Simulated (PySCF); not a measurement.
# PBE/cc-pVDZ run of C2H6O (ethanol)

What is the vertical ionisation energy of C2H6O (ethanol) at PBE/cc-pVDZ? Input form: a Python script.

The results are computed with PySCF 2.14.0.

1 further run of the same task is left out (set aside as unsound or not needed). Runs told in other sessions of the task aren't counted.

### 1 The molecule

C2H6O: 9 atoms, total charge 0, spin state singlet. SMILES: `CCO`. Geometry: relaxed at PBE0-D4/def2-TZVP. This is one conformer, not always the lowest.

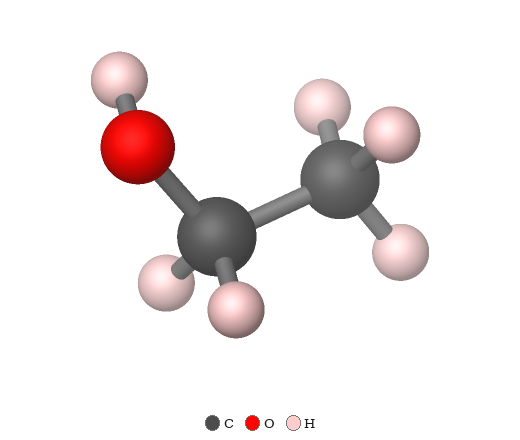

The structure, seen from a chosen angle (carbon dark grey, oxygen red, hydrogen pink).

### 2 The energy at PBE/cc-pVDZ

Contents of run.py:

```python
from pyscf import gto, dft

molecule = gto.M(
    atom='''
C     -0.536400     0.571600    -0.468400
C      0.307400    -0.600000    -0.015300
O      1.205500    -0.261400     1.021600
H     -1.182000     0.285400    -1.302900
H      0.097600     1.400900    -0.789000
H     -1.181600     0.928100     0.340800
H      0.932300    -0.956600    -0.837500
H     -0.337800    -1.437600     0.285600
H      0.695000     0.069600     1.765000
''',
    basis='cc-pvdz',
    charge=0,
    max_memory=1860,
    verbose=3,
)

calc0 = dft.RKS(molecule, xc='pbe')
calc0.conv_tol = 1e-10
calc0.grids.level = 5
calc0.kernel()
if not calc0.converged:
    calc0 = calc0.newton().run(calc0.mo_coeff, calc0.mo_occ)

e_tot = calc0.e_tot
print('E(%s) = %.9f' % ('PBE', e_tot))
```

On the command line:

```sh
$ OMP_NUM_THREADS=1 python run.py
```

What it wrote:

```text
<dir> SyntaxWarning: invalid escape sequence '\W'
  S = {(paw_set(r)[0], bool(re.search(r"spin_orbit\W+true|paw_fr", str((r.get("files") or {}).get("input") or "")) or re.search("(?i)spin.orbit\W+(value\W+)?(true|yes)|value\W+spin-orbit", json.dumps(r.get("inputs"), default=str)))) for r in records}
converged SCF energy = -154.84132758815
E(PBE) = -154.841327588
```

Run time: 13 s. Hardware: 1 thread of Arm Neoverse V1, shared host; peak memory 0.36 GiB.

### 3 The doublet cation at the same level

Contents of input.py:

```python
from pyscf import gto, dft

system = gto.Mole()
system.atom = '''
C   -0.536400   0.571600  -0.468400
C    0.307400  -0.600000  -0.015300
O    1.205500  -0.261400   1.021600
H   -1.182000   0.285400  -1.302900
H    0.097600   1.400900  -0.789000
H   -1.181600   0.928100   0.340800
H    0.932300  -0.956600  -0.837500
H   -0.337800  -1.437600   0.285600
H    0.695000   0.069600   1.765000
'''
system.verbose = 4
system.spin = 1
system.max_memory = 1860
system.charge = 1
system.basis = 'cc-pvdz'
system.build()

myscf = dft.UKS(system)
myscf.xc = 'pbe'
myscf.grids.level = 5
myscf.conv_tol = 1e-10
myscf.kernel()
if not myscf.converged:
    myscf = myscf.newton().run(myscf.mo_coeff, myscf.mo_occ)

e_tot = myscf.e_tot
print(f'total energy: {e_tot:.8f} hartree')
```

On the command line:

```sh
$ OMP_NUM_THREADS=1 python input.py
```

What it wrote:

```text
<dir> SyntaxWarning: invalid escape sequence '\W'
  S = {(paw_set(r)[0], bool(re.search(r"spin_orbit\W+true|paw_fr", str((r.get("files") or {}).get("input") or "")) or re.search("(?i)spin.orbit\W+(value\W+)?(true|yes)|value\W+spin-orbit", json.dumps(r.get("inputs"), default=str)))) for r in records}

PySCF version 2.14.0

[... 110 lines left out ...]
converged SCF energy = -154.474050756968  <S^2> = 0.75180663  2S+1 = 2.0018058
total energy: -154.47405076 hartree
```

Run time: 26 s. Hardware: 1 thread of Arm Neoverse V1, shared host; peak memory 0.38 GiB.

### 4 What came out

Level: PBE/cc-pVDZ.

```
                                          quantity          value
                       singlet C2H6O: total energy  -154.84133 Eh
                      singlet C2H6O: dipole moment         1.42 D
                        singlet C2H6O: HOMO energy       -5.70 eV
                        singlet C2H6O: LUMO energy        0.93 eV
                      singlet C2H6O: HOMO–LUMO gap        6.63 eV
                      doublet cation: total energy  -154.47405 Eh
doublet cation: HOMO energy (highest over α and β)      -14.90 eV
 doublet cation: LUMO energy (lowest over α and β)      -14.07 eV
                              doublet cation: ⟨S²⟩          0.752
vertical ionisation energy (to the doublet cation)       9.994 eV
```

What this shows: The vertical ionisation energy comes to 9.99 eV (964 kJ/mol). The negative HOMO energy of the first species, 5.70 eV, lies 4.30 eV below that difference. Mulliken charges (doublet cation) run from -0.09 on C1 to +0.22 on H9.
